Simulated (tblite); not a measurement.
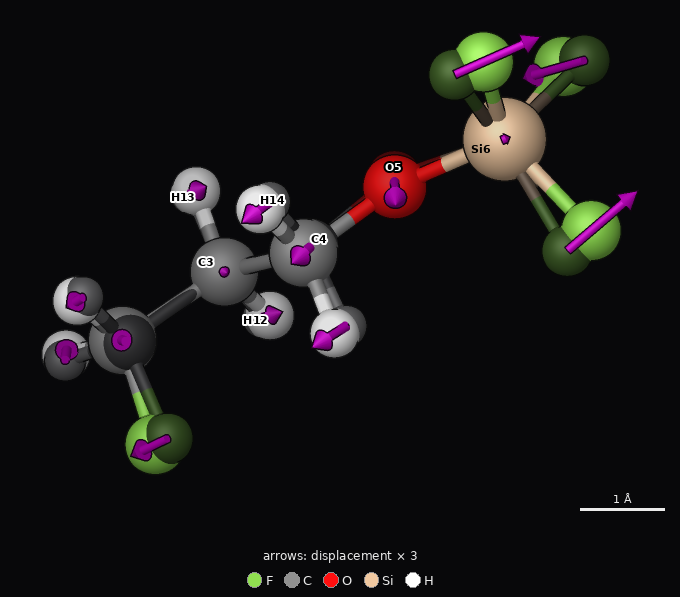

A relaxation of C3H6F4OSi. The starting structure is drawn faded, the final one solid; purple arrows show the displacements, magnified 3 times. The two geometries are superimposed by the best rigid fit.

Style: ball-and-stick. Shown from a free direction.

These are results of tblite 0.8.0, GFN2-xTB geometry optimisation, gas phase, not measurements. 

Question: What happened in the run?

Answer: The largest moves after the best rigid fit, 0.38 Å, are those of F atoms. By element the largest moves are F 0.38 Å, O 0.30 Å, H 0.22 Å, C 0.16 Å, Si 0.04 Å. Some distances before and after: O–Si 1.661 → 1.579 Å, F–Si 1.610 → 1.573 Å, C–F 1.348 → 1.374 Å, C–O 1.433 → 1.413 Å. Among the angles between lasting bonds that change: C–O–Si 116.8° → 134.9°, O–Si–F 109.2° → 115.4°, F–Si–F 109.8° → 104.5°. The energy falls by 6.58 kcal/mol in 44 geometry steps.

The GFN2-xTB geometry optimisation behind this (15 atoms in its input) took 0.49 s of wall time on one thread of Intel Xeon Platinum 8259CL, with a peak memory of 0.18 GiB. The host was shared with other jobs, which can slow a run.
